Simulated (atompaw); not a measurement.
# Mg: generating and testing a PAW (atompaw) potential

Task: generate the file, and judge it by its logarithmic derivatives, its ghosts and its cutoff.

The numbers are computed with atompaw 4.2.0.5 (PBE, scalar-relativistic, spin-unpolarised reference atom).

### 1 Settings

Typed settings, in words:

- element: magnesium (Mg, Z = 12)
- type: PAW
- frozen core: [He]
- valence charge: 10
- reference configuration: 2s2 2p6 3s2 3p0
- partial waves: 2s (bound): rc 0.90 bohr; 3s (bound): rc 1.45 bohr; 2p (bound): rc 0.75 bohr; 3p (bound, empty): rc 1.45 bohr
- local potential: troulliermartins scheme with l = 2 at -0.5 Ry, radius 1.00 bohr
- core correction: smooth core density matched at 1.10 bohr
- augmentation charge: besselshape compensation charge, radius 1.15 bohr; PAW radius 1.45 bohr; waves and projectors: custom polynom vanderbiltortho

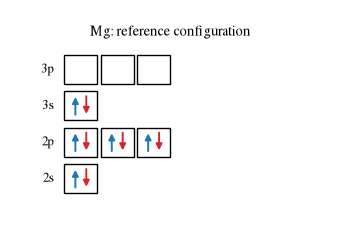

The outer shells as boxes. The arrows follow Hund's rule for the drawing; the calculation itself is spin-unpolarised.

The nodes and maxima of the atom's own shells, from an earlier all-electron run, set the scale for the radii.

All-electron outer shells of the reference configuration (PBE, scalar-relativistic, ld1.x):

```tsv
shell	level (eV)	outermost node (bohr)	outermost maximum (bohr)
1s	-1259.65	–	0.09
2s	-79.85	0.18	0.54
2p	-46.61	–	0.48
3s	-4.70	0.90	2.56
3p	-1.33	0.96	3.46
```

### 2 Generating the potential

Mg.input reads:

```
Mg 12
GGA-PBE scalarrelativistic loggrid 1500 logderivrange -8 5 326
3 3 0 0 0 0
3 1 0
0 0 0
c
v
v
v
v
1
1.45 1.15 1.00 1.10
n
n
custom polynom vanderbiltortho besselshape
2 -0.5 troulliermartins
0.90
1.45
0.75
1.45
PWSCFOUT
UPFDX 0.0125d0 UPFXMIN -7.d0 UPFZMESH 12.d0
END
```

The run is started by

```bash
$ atompaw < Mg.input > Mg.log
```

Output in the file Mg (summary file):

```text
 Completed calculations for Mg (AE)

 Exchange-correlation type: GGA, Perdew-Burke-Ernzerhof

 Radial integration grid is logarithmic 
 r0 =   6.5145318E-04 h =   7.8174382E-03   n =      1500 rmax =   8.0000000E+01

 Scalar relativistic calculation

 AEatom converged in  30 iterations
   nz     =  12.00
   delta  =       7.388597096306E-17

 All Electron Orbital energies:         
  n  l      occupancy      energy
  1  0      2.0000000E+00 -9.2582622E+01
  2  0      2.0000000E+00 -5.8685342E+00
  3  0      2.0000000E+00 -3.4584762E-01
  2  1      6.0000000E+00 -3.4260501E+00
  3  1      0.0000000E+00 -9.7748524E-02

 Total energy
   Total                    :     -400.55967228090151

 ---
 Completed calculations for Mg (SC)

 Exchange-correlation type: GGA, Perdew-Burke-Ernzerhof

 Radial integration grid is logarithmic 
 r0 =   6.5145318E-04 h =   7.8174382E-03   n =      1500 rmax =   8.0000000E+01

 Scalar relativistic calculation

 SCatom converged in   1 iterations
   nz     =  12.00
   delta  =       7.014145962307E-19

 Valence Electron Orbital energies:         
  n  l      occupancy      energy
   2  0      2.0000000E+00 -5.8685342E+00
   3  0      2.0000000E+00 -3.4584762E-01
   2  1      6.0000000E+00 -3.4260501E+00
   3  1      0.0000000E+00 -9.7748525E-02

 Total energy
   Total                    :     -400.55967228101724
   Valence                  :     -141.28921142838428

 PAW parameters: 
       lmax =            1
         rc =    1.4495304516751477     
        irc =          987
   rc_shape =    1.1553688038296428     
    rc_vloc =    1.0036270802476761     
    rc_core =    1.1023980993389295     
   Vloc: Norm-conserving Troullier-Martins with l= 2;e=  -5.0000E-01
   Projector type: polynomial pseudization + Vanderbilt ortho.
   Bessel compensation charge shape zeroed at   1.1554E+00

 Number of basis functions     4
 No.   n  nodes  l      Energy         Cp coeff         Occ
  1    2    1    0   -0.5868534E+01  0.3578480E+00  0.2000000E+01
  2    3    2    0   -0.3458476E+00  0.2137276E+02  0.2000000E+01
  3    2    0    1   -0.3426050E+01 -0.5408228E-01  0.6000000E+01
  4    3    1    1   -0.9774853E-01  0.9624487E+02  0.0000000E+00

 Eigenvalues of overlap operator (in the basis of projectors):
    1        6.00431182E-01
    2        6.57842445E-01
    3        8.80883108E+02
    4        2.24046288E+05

 Orbital leakage outside PAW augmentation regions
   orb  is_core?  %out_of_sphere
   1 0    T           0.00
   2 0    F           2.46
   3 0    F          95.06
   2 1    F           4.14
   3 1    F          98.28

 Summary of PAW energies
   Total valence energy     :   -141.28901042804699
   Smooth energy            :     45.65866634298221
   One center               :   -186.94767677102919
   Smooth kinetic           :     68.57999202780930
   Vloc energy              :    -23.97014024995995
   Smooth exch-corr         :    -14.64504632988452
   One-center xc            :    -18.02880908634772
```

Run time: 3 s. Hardware: 1 thread, shared host.

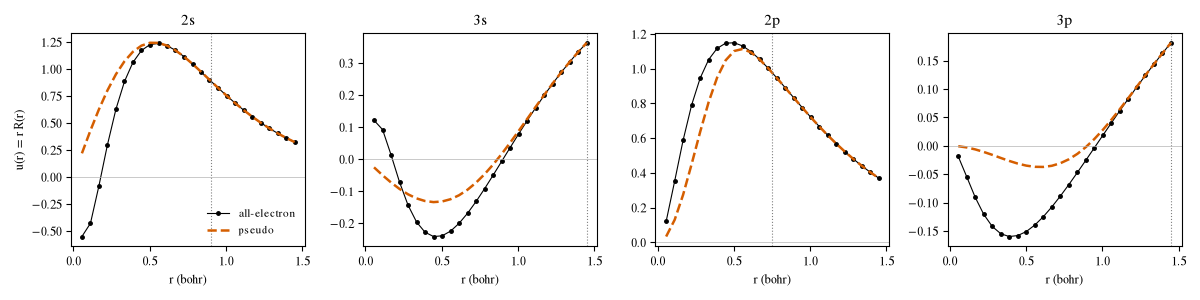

All-electron and pseudo partial waves (2s, 3s, 2p, 3p), with the matching radii dotted. The curves join 26 sampled radii.

### 3 Does it scatter like the atom?

Taken from the files of the generation run. The phase is arctan(r·u′/u) with u = r·R, unwrapped, with energies in Ry. A pole is an energy at which the radial function vanishes at the test radius. The pseudo phase is shifted by a multiple of π to meet the all-electron one at the reference energy. Levels narrower than the energy grid can be missing from the poles. The last column is the largest difference on the grid between −1 and +1 Ry.

```tsv
channel	radius (bohr)	reference (Ry)	poles AE	poles PS	window around the reference with phases within 0.05 rad (Ry)	largest difference near zero (rad)
s	1.45	-0.35	-5.39	-5.40	the whole range	0.001
p	1.45	-0.10	-2.90	-2.90	below 3.1	0.001
```

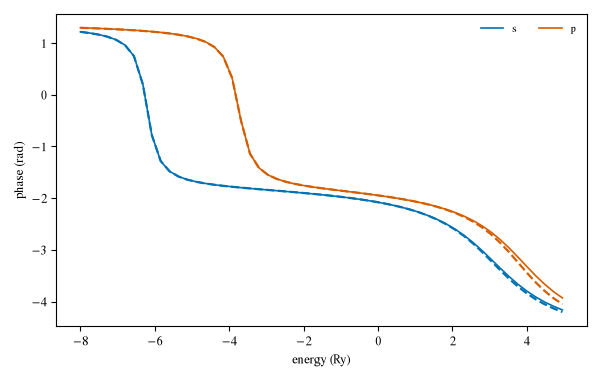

All-electron (solid) and pseudo (dashed) phases against energy.

### 4 Cutoff and ghost test in a Bessel basis

A separate test, outside the generator: the pseudo-atom's Hamiltonian at the reference potential is diagonalised in spherical Bessel functions j_l(qr) that vanish at 20 bohr, with q² up to the cutoff.

All-electron valence levels (Ry): 2s -5.8685, 3s -0.3458, 2p -3.4261, 3p -0.0977. The lowest levels of each channel (Ry) by cutoff; the last column sums, over occupied levels, occupation times the distance from the level at 400 Ry. A positive value at high cutoff is not a bound level.

```
cutoff (Ry)     s #1     s #2     p #1     p #2    d #1    f #1  Σ f·Δε (mRy)
          8  -1.9090  -0.2114  -0.0844   0.0483  0.0530  0.1079       28237.6
         21  -5.4492  -0.3450  -0.0968   0.0451  0.0530  0.1079       20815.5
         50  -5.8667  -0.3458  -2.5305  -0.0977  0.0530  0.1079        5376.8
         90  -5.8684  -0.3458  -3.3795  -0.0977  0.0530  0.1079         279.7
        160  -5.8685  -0.3458  -3.4245  -0.0977  0.0530  0.1079           9.5
        180  -5.8685  -0.3458  -3.4247  -0.0977  0.0530  0.1079           7.9
        260  -5.8685  -0.3458  -3.4259  -0.0977  0.0530  0.1079           0.5
        350  -5.8685  -0.3458  -3.4260  -0.0977  0.0530  0.1079           0.2
        400  -5.8685  -0.3458  -3.4260  -0.0977  0.0530  0.1079           0.0
```

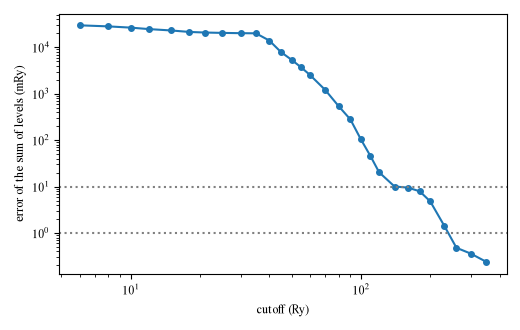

Occupation-weighted error of the valence levels against the cutoff; the dotted lines mark 10 and 1 mRy.

The sum stays within 10 mRy from 160 Ry and within 1 mRy from 260 Ry. The sum leaves out empty levels, which can need more. Ghost test: no level below the all-electron spectrum of its channel (s, p, d, f tested).

### 5 Summary of results

```
                                                quantity                             value
               cutoffs for 10 and 1 mRy, occupied levels                 160 Ry and 260 Ry
                                            bound ghosts                        none found
largest phase difference near zero energy, channels read                         0.001 rad
         lowest eigenvalue of the overlap (Bessel basis)                         0.451 (p)
        share of valence orbitals outside the PAW sphere  2s 2 %, 3s 95 %, 2p 4 %, 3p 98 %
                                                UPF file                           written
```

What this shows: The potential is very hard: the looser tolerance needs 160 Ry. The slowest occupied level is 2p: taken alone it needs 200 Ry to come within 1 mRy, against 55 Ry for 2s. It is free of bound ghosts as far as tested. Near zero energy the phases of the channels with partial waves agree within 0.001 rad.
